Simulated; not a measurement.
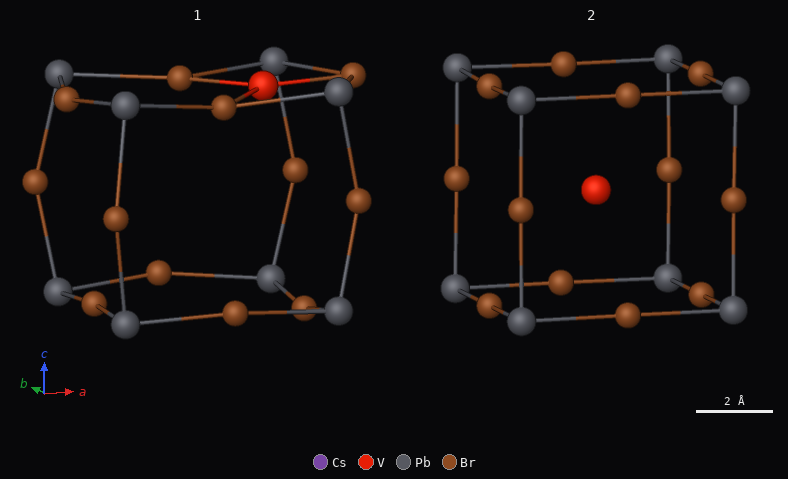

Two geometries of a defect cell of composition Cs7VPb8Br24 (cell charge −1), drawn at one scale. One is the start of a relaxation, the other its converged end. A ball-and-stick model of the atoms within 5.8 Å of the atom that moves most (axes of the cell of the calculation (origin shifted)), seen slightly off an axis.

All numbers below come from DFT, PBEsol, PAW, plane waves. Settings: plane-wave cutoff 420 eV; k-point mesh 1 × 1 × 1; mesh shifted by (0.25, 0.25, 0.25); collinear spin; atoms relaxed in a fixed cell; force threshold 0.03 eV/Å; at most 80 steps.

Which of the two is the end point?

Answer. Structure 1 is the relaxed one. The atom that moves furthest is the V atom (3.20 Å along [1 0 2]). By element the largest moves are V 3.20 Å, Br 1.28 Å, Cs 0.68 Å, Pb 0.21 Å. The lattice vectors keep their values. Some distances before and after: Br–V 4.165 → 2.528 Å, Br–V 4.166 → 2.583 Å, Br–V 4.130 → 2.588 Å, Br–Pb 2.935 → 3.201 Å. New bonds form, among them: Br–V (4.13 → 2.59 Å), Br–V (4.16 → 2.53 Å), Br–V (4.17 → 2.58 Å). After 36 geometry steps the energy has fallen by 3.001 eV per cell of the calculation. Largest force component: 0.4 eV/Å at the start, 0.0096 eV/Å at the end. The forces were under the threshold at step 3, but the run went on from there. The run took 88 s on 1 × NVIDIA GB300 Max-Q with 8 threads of Arm Neoverse-V2, peak memory 2.3 GiB.

Limits of the set-up: the cell is charged, on a uniform background, and energies carry no finite-size correction.
